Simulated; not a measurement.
# SnF₂, SnCl₂, SnBr₂ and SnI₂ side by side

SnF₂, SnCl₂, SnBr₂ and SnI₂ in single layers of one structure, each from a PBE calculation by the program. They differ in one element alone, F, Cl, Br and I, which stand in one column of the periodic table. Each panel has its zero at its own valence-band top.

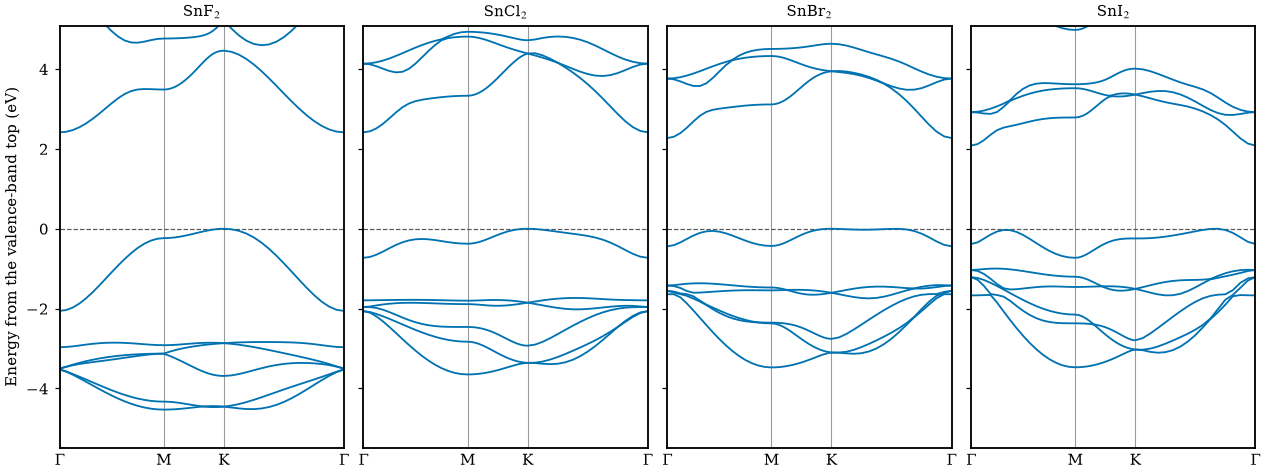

| compound | a (Å) | gap on the path (eV) | kind | valence top | conduction bottom |
| --- | --- | --- | --- | --- | --- |
| SnF₂ | 3.89 | 2.41 | indirect | K | Γ |
| SnCl₂ | 4.23 | 2.42 | indirect | K | Γ |
| SnBr₂ | 4.30 | 2.27 | indirect | K | Γ |
| SnI₂ | 4.47 | 2.08 | indirect | between Γ and K (about 31 % of the way from Γ) | Γ |

The gap doesn't follow the column: SnF₂ has 2.41 eV, SnCl₂ has 2.42 eV, SnBr₂ has 2.27 eV and SnI₂ has 2.08 eV. All four gaps are indirect on this path. Spin–orbit coupling is left out, which matters most for the heaviest of them.

Measured cost of the runs behind these results (SCF, bands and DOS, PBE-D3(BJ), 3 atoms, cutoff 420 eV), on shared hosts:

| formula | k-mesh | hardware | wall time |
| --- | --- | --- | --- |
| SnF2 | 18×18×1 | 2 threads of AMD EPYC (Zen 3) | 34 s |
| SnCl2 | 18×18×1 | 2 threads of Arm Neoverse V1 | 28 s |
| SnBr2 | 18×18×1 | 4 threads of Intel Xeon Platinum 8488C (Sapphire Rapids) | 11 s |
| SnI2 | 12×12×1 | 2 threads of Arm Neoverse V1 | 24 s |
